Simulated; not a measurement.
## Geometry relaxation, with input and output: TiCl$_{3}$O

System: TiCl$_{3}$O, multiplicity 2.
Method: B3LYP/def2-SVP, UKS.

Figures and captions count atoms from 1; the log counts them from 0 in places.

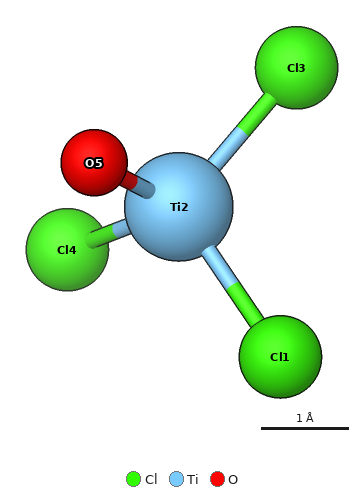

*The starting structure (ball-and-stick view, seen at a tilt; atoms are numbered from 1 in the order of the input). Sticks mark near contacts.*

Bond lengths as drawn: Cl–Ti 2.18 Å and O–Ti 1.74 Å.

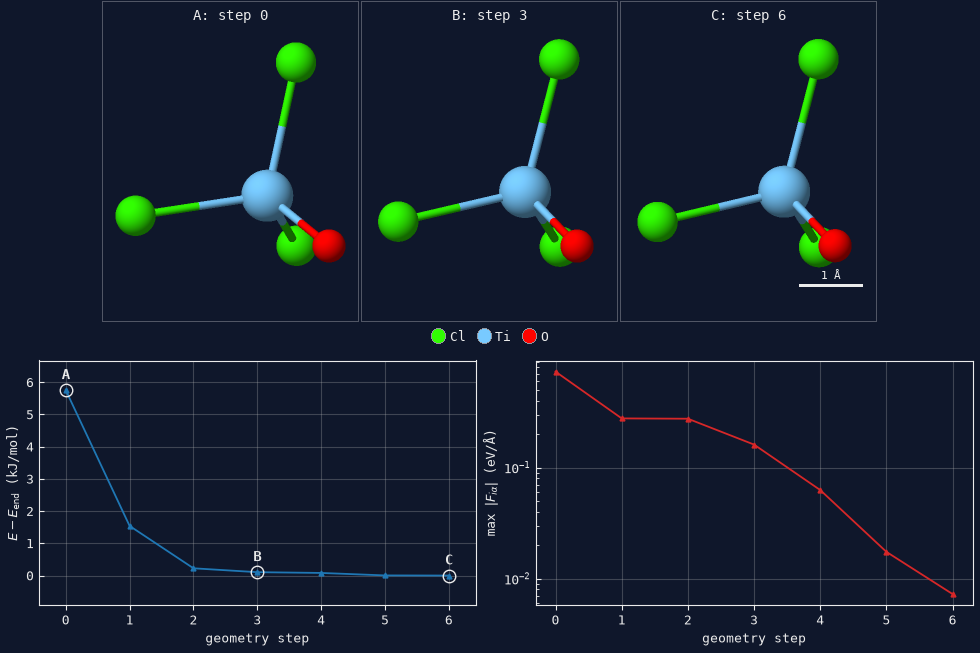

*Frames of the relaxation (ball-and-stick view, seen at a tilt) above the curves, on which the letters mark them (the first geometry is step 0 here and step 1 in the log).*

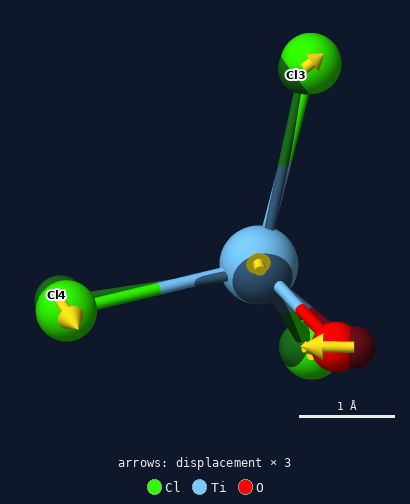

*Start (faint) and end (solid) with the displacements as yellow arrows, magnified 3 times (ball-and-stick view, seen at a tilt). The two geometries are laid on each other by the best rigid fit.*

The energy falls by 5.76 kJ/mol in 6 geometry steps. Largest force component: 0.73 eV/Å at the start, 0.0073 eV/Å at the end. The largest moves after the best rigid fit, 0.19 Å, are those of Cl4 and O5. By element the largest moves are O 0.19 Å, Cl 0.19 Å, Ti 0.12 Å. Distances before and after: Ti2–Cl4 2.180 → 2.199 Å, Cl1–Ti2 2.179 → 2.192 Å. Among the angles that change: Cl4–Ti2–O5 109.5° → 94.9°, Cl1–Ti2–Cl4 110.3° → 115.3°, Cl1–Ti2–Cl3 108.5° → 111.7°. (Atoms are counted from 1 in the order of the input.)

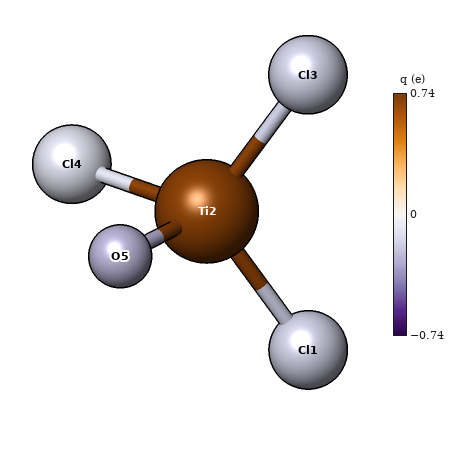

*Mulliken charges, as the colour of each atom (ball-and-stick view, seen at a tilt; atoms are numbered from 1 in the order of the input).*

By element: Cl −0.17 to −0.11, Ti +0.71 and O −0.26 e.

These pictures come from the run below.

**The input**
```yaml
crystal:
  periodic: [false, false, false]
  atoms:
    - {symbol: Cl, position_ang: [-1.629250, -0.831330, 1.360800]}
    - {symbol: Ti, position_ang: [-0.080580, -0.347470, -0.093680]}
    - {symbol: Cl, position_ang: [1.757320, -1.362960, 0.488070]}
    - {symbol: Cl, position_ang: [-0.693400, -0.978720, -2.087950]}
    - {symbol: O, position_ang: [0.191890, 1.375840, -0.087440]}
basis:
  gaussian: {orbitals: def2-SVP}
magnetization: {spin_polarized: true, initial_magnetization: 1}
hamiltonian: {xc: {name: B3LYP}}
relax: {}
```

Launch command:
```bash
dft run in.yaml --threads 1 --pin off --max-ram 3480MiB --events-out events.jsonl --progress --plain --runs-dir runs
```

**What the program printed**
```
The last accepted step is kept in runs//last_step.txt (removed where the run ends without a failure and the disk answers)
Functional definition: B3LYP
  name "B3LYP"
  parameter a0 = 0.2
  parameter ax = 0.72
  parameter ac = 0.81
  exchange = (1 - a0 - ax)*slater_x + ax*b88_x + a0*exact_x
  correlation = (1 - ac)*vwn_rpa_c + ac*lyp_c
1050 factors; integrals over basis functions are off by at most 3.1e-4 eV
mean field evaluation 1: about -62706.6407 eV, gradient 5.2e1 eV
mean field evaluation 2: about -62425.4634 eV, gradient 2.1e2 eV
mean field evaluation 4: about -62716.2457 eV, gradient 2.1e1 eV
mean field evaluation 8: about -62719.7548 eV, gradient 2.8e0 eV
mean field evaluation 16: about -62719.8298 eV, gradient 1.3e-2 eV
mean field evaluation 32: about -62719.8299 eV, gradient 6.0e-5 eV
mean field evaluation 64: about -62719.8213 eV, gradient 1.1e0 eV
mean field -62719.82992802 eV, -2304.9112368271 hartree, gradient 1.7e-8 eV, S^2 0.765657; 6 other end points of the search recorded, 0 dependent functions left out
the calculation of the forces begins
reference -62719.83027736 eV, -2304.9112496652 hartree; 41, 40 occupied and 58, 59 virtual orbitals, 1050 factors
relax step   1: F+E_penalty+E_count = -62719.82992802 eV  Δ(F+E_penalty+E_count) = +0.000e0 eV  max|allowed force component| = 7.310e-1 eV/Å  Δτ_max = 0.0000 Å  (325 SCF iters, accepted)
these checks for a lower state are left out or cut short: starts, cluster_reference, orbital_swaps, neighbouring_geometries, increment
1050 factors; integrals over basis functions are off by at most 2.9e-4 eV
mean field -62719.87360988 eV, -2304.9128421058 hartree, gradient 5.5e-8 eV, S^2 0.766809; 0 other end points of the search recorded, 0 dependent functions left out
the calculation of the forces begins
reference -62719.87395936 eV, -2304.9128549490 hartree; 41, 40 occupied and 58, 59 virtual orbitals, 1050 factors
relax step   2: F+E_penalty+E_count = -62719.87360988 eV  Δ(F+E_penalty+E_count) = -4.368e-2 eV  max|allowed force component| = 2.772e-1 eV/Å  Δτ_max = 0.0813 Å  (127 SCF iters, accepted)
these checks for a lower state are left out or cut short: starts, cluster_reference, orbital_swaps, neighbouring_geometries, increment
1050 factors; integrals over basis functions are off by at most 2.8e-4 eV
mean field evaluation 96: about -62719.8872 eV, gradient 6.3e-3 eV
mean field -62719.88724058 eV, -2304.9133430248 hartree, gradient 2.4e-6 eV, S^2 0.768138; 0 other end points of the search recorded, 0 dependent functions left out
the calculation of the forces begins
reference -62719.88758932 eV, -2304.9133558409 hartree; 41, 40 occupied and 58, 59 virtual orbitals, 1050 factors
relax step   3: F+E_penalty+E_count = -62719.88724058 eV  Δ(F+E_penalty+E_count) = -1.363e-2 eV  max|allowed force component| = 2.754e-1 eV/Å  Δτ_max = 0.0869 Å  (71 SCF iters, accepted)
these checks for a lower state are left out or cut short: starts, cluster_reference, orbital_swaps, neighbouring_geometries, increment
1050 factors; integrals over basis functions are off by at most 2.9e-4 eV
mean field -62719.88849180 eV, -2304.9133890064 hartree, gradient 2.8e-6 eV, S^2 0.768420; 0 other end points of the search recorded, 0 dependent functions left out
the calculation of the forces begins
reference -62719.88884049 eV, -2304.9134018205 hartree; 41, 40 occupied and 58, 59 virtual orbitals, 1050 factors
relax step   4: F+E_penalty+E_count = -62719.88849180 eV  Δ(F+E_penalty+E_count) = -1.251e-3 eV  max|allowed force component| = 1.611e-1 eV/Å  Δτ_max = 0.0155 Å  (76 SCF iters, accepted)
these checks for a lower state are left out or cut short: starts, cluster_reference, orbital_swaps, neighbouring_geometries, increment
1050 factors; integrals over basis functions are off by at most 3.1e-4 eV
mean field evaluation 128: about -62719.8887 eV, gradient 1.3e-5 eV
mean field -62719.88873667 eV, -2304.9133980053 hartree, gradient 5.8e-6 eV, S^2 0.768913; 0 other end points of the search recorded, 0 dependent functions left out
the calculation of the forces begins
reference -62719.88908533 eV, -2304.9134108180 hartree; 41, 40 occupied and 58, 59 virtual orbitals, 1050 factors
relax step   5: F+E_penalty+E_count = -62719.88873667 eV  Δ(F+E_penalty+E_count) = -2.449e-4 eV  max|allowed force component| = 6.277e-2 eV/Å  Δτ_max = 0.0238 Å  (72 SCF iters, accepted)
these checks for a lower state are left out or cut short: starts, cluster_reference, orbital_swaps, neighbouring_geometries, increment
1050 factors; integrals over basis functions are off by at most 3.1e-4 eV
mean field -62719.88953489 eV, -2304.9134273393 hartree, gradient 1.2e-6 eV, S^2 0.769172; 0 other end points of the search recorded, 0 dependent functions left out
the calculation of the forces begins
reference -62719.88988349 eV, -2304.9134401500 hartree; 41, 40 occupied and 58, 59 virtual orbitals, 1050 factors
relax step   6: F+E_penalty+E_count = -62719.88953489 eV  Δ(F+E_penalty+E_count) = -7.982e-4 eV  max|allowed force component| = 1.744e-2 eV/Å  Δτ_max = 0.0183 Å  (78 SCF iters, accepted)
these checks for a lower state are left out or cut short: starts, cluster_reference, orbital_swaps, neighbouring_geometries, increment
1050 factors; integrals over basis functions are off by at most 3.1e-4 eV
mean field -62719.88957891 eV, -2304.9134289567 hartree, gradient 6.3e-6 eV, S^2 0.769334; 0 other end points of the search recorded, 0 dependent functions left out
the calculation of the forces begins
reference -62719.88992747 eV, -2304.9134417662 hartree; 41, 40 occupied and 58, 59 virtual orbitals, 1050 factors
relax step   7: F+E_penalty+E_count = -62719.88957891 eV  Δ(F+E_penalty+E_count) = -4.401e-5 eV  max|allowed force component| = 7.269e-3 eV/Å  Δτ_max = 0.0048 Å  (63 SCF iters, accepted)
1050 factors; integrals over basis functions are off by at most 3.1e-4 eV
mean field evaluation 160: about -62409.3278 eV, gradient 2.2e2 eV
mean field evaluation 192: about -62719.8247 eV, gradient 3.4e-1 eV
mean field -62719.88957891 eV, -2304.9134289567 hartree, gradient 6.3e-6 eV, S^2 0.769334; 5 other end points of the search recorded, 0 dependent functions left out
the calculation of the forces begins
reference -62719.88992747 eV, -2304.9134417662 hartree; 41, 40 occupied and 58, 59 virtual orbitals, 1050 factors
Total energy: -62719.88992747 eV, -2304.9134417662 hartree
Atom 0 at    -1.651795    -0.809933     1.445387 Å, force     0.000143     0.000543    -0.000355 eV/Å
Atom 1 at    -0.084436    -0.451709    -0.045255 Å, force     0.002847     0.003833     0.007219 eV/Å
Atom 2 at     1.822317    -1.355430     0.550181 Å, force    -0.000272     0.000587    -0.000199 eV/Å
Atom 3 at    -0.676817    -0.797091    -2.134391 Å, force    -0.002132    -0.000923    -0.007269 eV/Å
Atom 4 at     0.136710     1.269523    -0.236123 Å, force    -0.000586    -0.004039     0.000604 eV/Å
Dipole moment:    -0.048807    -0.147163    -0.099575 e Å
```

**Trajectory as extended XYZ (Å, eV, eV/Å), 7 frames, from step=1 to step=7**
```
5
Properties=species:S:1:pos:R:3:forces:R:3 step=1 energy=-62719.82993
Cl   -1.6293   -0.8313    1.3608   -0.1511   0.0419   0.1742
Ti   -0.0806   -0.3475   -0.0937   -0.0901  -0.7310   0.1031
Cl    1.7573   -1.3630    0.4881    0.2220  -0.0164   0.0795
Cl   -0.6934   -0.9787   -2.0880   -0.0379   0.1437  -0.2329
O     0.1919    1.3758   -0.0874    0.0571   0.5618  -0.1239
5
Properties=species:S:1:pos:R:3:forces:R:3 step=2 energy=-62719.87361
Cl   -1.6434   -0.8304    1.4030    0.0118   0.0600   0.0062
Ti   -0.0811   -0.3908   -0.0688   -0.0408  -0.2772   0.0075
Cl    1.7895   -1.3688    0.5188    0.0102   0.0600   0.0068
Cl   -0.6883   -0.9018   -2.1138    0.0260   0.1154   0.0316
O     0.1693    1.3472   -0.1593   -0.0072   0.0419  -0.0522
5
Properties=species:S:1:pos:R:3:forces:R:3 step=3 energy=-62719.88724
Cl   -1.6534   -0.8073    1.4376    0.0133  -0.0149  -0.0061
Ti   -0.0862   -0.4530   -0.0522    0.0362   0.2754  -0.0199
Cl    1.8210   -1.3528    0.5430   -0.0175  -0.0102   0.0016
Cl   -0.6803   -0.8176   -2.1335    0.0053   0.0023   0.0167
O     0.1448    1.2860   -0.2150   -0.0373  -0.2526   0.0077
5
Properties=species:S:1:pos:R:3:forces:R:3 step=4 energy=-62719.88849
Cl   -1.6460   -0.8161    1.4418   -0.0092   0.0069  -0.0026
Ti   -0.0851   -0.4466   -0.0504    0.0272   0.1545   0.0057
Cl    1.8139   -1.3592    0.5502    0.0079   0.0039  -0.0068
Cl   -0.6780   -0.8090   -2.1317   -0.0055  -0.0043  -0.0176
O     0.1411    1.2863   -0.2301   -0.0204  -0.1611   0.0213
5
Properties=species:S:1:pos:R:3:forces:R:3 step=5 energy=-62719.88874
Cl   -1.6518   -0.8016    1.4411   -0.0069  -0.0201   0.0061
Ti   -0.0872   -0.4545   -0.0543    0.0156  -0.0058   0.0628
Cl    1.8227   -1.3472    0.5459    0.0027  -0.0216   0.0037
Cl   -0.6798   -0.8096   -2.1383   -0.0093   0.0017  -0.0368
O     0.1420    1.2683   -0.2146   -0.0021   0.0457  -0.0357
5
Properties=species:S:1:pos:R:3:forces:R:3 step=6 energy=-62719.88954
Cl   -1.6527   -0.8094    1.4430    0.0003  -0.0016   0.0032
Ti   -0.0843   -0.4507   -0.0461    0.0042   0.0095   0.0139
Cl    1.8222   -1.3552    0.5477    0.0011  -0.0014   0.0029
Cl   -0.6771   -0.8013   -2.1328   -0.0043   0.0001  -0.0174
O     0.1379    1.2719   -0.2321   -0.0013  -0.0066  -0.0026
5
Properties=species:S:1:pos:R:3:forces:R:3 step=7 energy=-62719.88958
Cl   -1.6518   -0.8099    1.4454    0.0001   0.0005  -0.0004
Ti   -0.0844   -0.4517   -0.0453    0.0028   0.0038   0.0072
Cl    1.8223   -1.3554    0.5502   -0.0003   0.0006  -0.0002
Cl   -0.6768   -0.7971   -2.1344   -0.0021  -0.0009  -0.0073
O     0.1367    1.2695   -0.2361   -0.0006  -0.0040   0.0006
```

**Results in brief**

- outcome: converged
- total energy: −2304.913442 hartree
- basis functions: 99
- largest force: 0.009 eV/Å
- ⟨S²⟩: 0.769
- SCF solution under orbital rotations: stable
- dipole moment: 0.89 D
- hardware: 1 thread of Arm Neoverse V2, 24 GiB of memory available, shared host
- wall time: 3.1 min
- peak memory: 0.44 GiB
